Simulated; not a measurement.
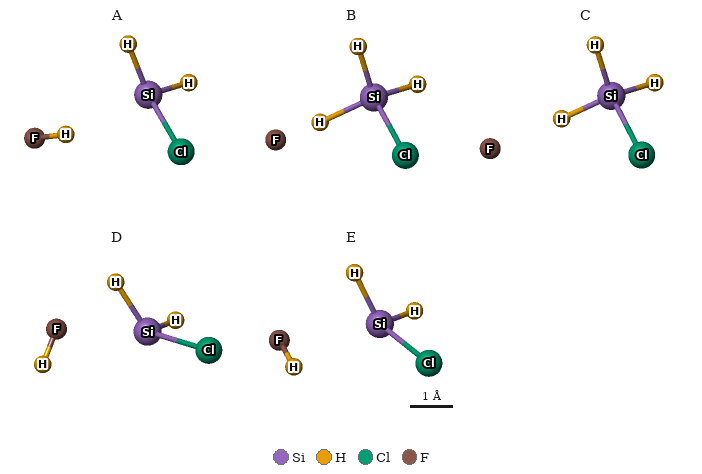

5 geometries from one relaxation of SiH₃ClF (multiplicity 2), in shuffled order. The picture is a ball-and-stick view, seen from a free direction.

The run was meant to prepare an end point of a later path (reaction) calculation, from a guessed geometry; whether the relaxed structure still is that end point isn't judged here.

These are results of an electronic-structure code, UKS PBE0/def2-SVP, not measurements. (collinear spin; force threshold 0.03 eV/Å; at most 50 steps)

> Put them in the order of the run, from the start to the converged end.

C, B, A, E, D. They are steps 0, 4, 10, 18, 31, at +1.811 eV, +1.181 eV, +0.115 eV, +0.047 eV relative to the last. The atom that moves furthest after the best rigid fit is an H atom (1.51 Å). Largest moves by element: H 1.51 Å, F 1.30 Å, Cl 1.11 Å, Si 0.43 Å. Near-neighbour distances that change, for instance: H–Si 1.475 → 3.086 Å, F–H 2.111 → 0.924 Å, Cl–Si 2.062 → 2.079 Å, H–Si 1.488 → 1.493 Å. New bonds form, among them: F–H (2.11 → 0.92 Å). Bonds break, among them: H–Si (1.47 → 3.09 Å). Over 26 accepted moves (31 points after the start) the energy falls by 1.811 eV. The largest force component goes from 0.71 to 0.00083 eV/Å. The line search rejected the trial steps at points 9, 13, 17, 21, 24 of the run, counted from 0. The forces were under the threshold at step 27 (counted from 0), but the run went on from there.

Run time: the PBE0/def2-SVP relaxation behind this (6 atoms in its input) took 1.9 min of wall time on one thread of Arm Neoverse V1, with a peak memory of 0.17 GiB. Command: `dft run input.yaml --threads 1 --pin off --max-ram 2048MiB --backend cpu --events-out ev --progress --plain --runs-dir out`. The host was shared, so the time is rough. The program was a development build.
